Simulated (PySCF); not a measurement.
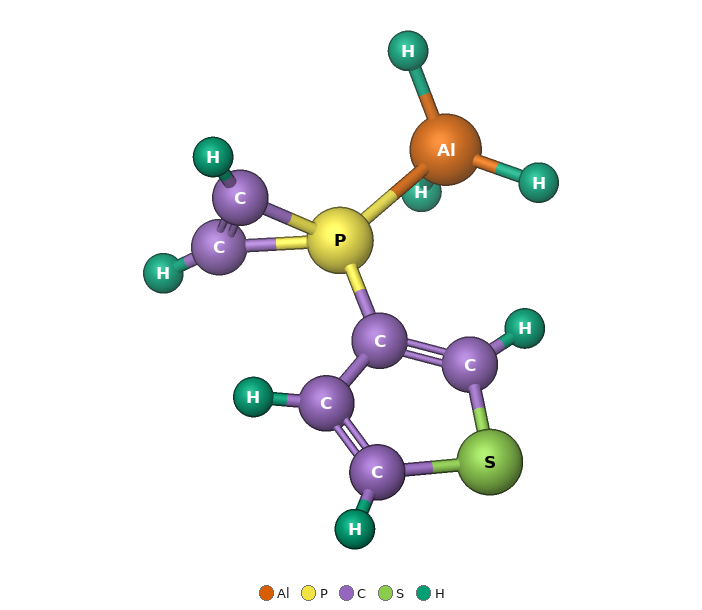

(Drawn from a calculation with PySCF.)

Ball-and-stick drawing of a structure. Multiple sticks mark multiple bonds (one Kekulé form).

Question: Give the formula.

Answer: C₆H₈AlPS, 17 atoms: 6 carbon, 8 hydrogen, 1 aluminium, 1 phosphorus and 1 sulfur.

Question: Name functional groups in it.

Answer: Among them: alkene.

Question: What is the point group of this geometry?

Answer: C1.

Question: Count the bonded pairs by element.

Answer: 5 C–H, 4 C–C, 3 C–P, 3 Al–H, 2 C–S, 1 Al–P.

Question: Give a SMILES string for it.

Answer: [AlH3-][P+]1(c2ccsc2)C=C1

The PBE0-D3(BJ)/def2-SVP geometry optimisation behind this (17 atoms in its input) took 4.6 min of wall time on one thread of Arm Neoverse V2, with a peak memory of 0.78 GiB. The host was shared with other jobs.
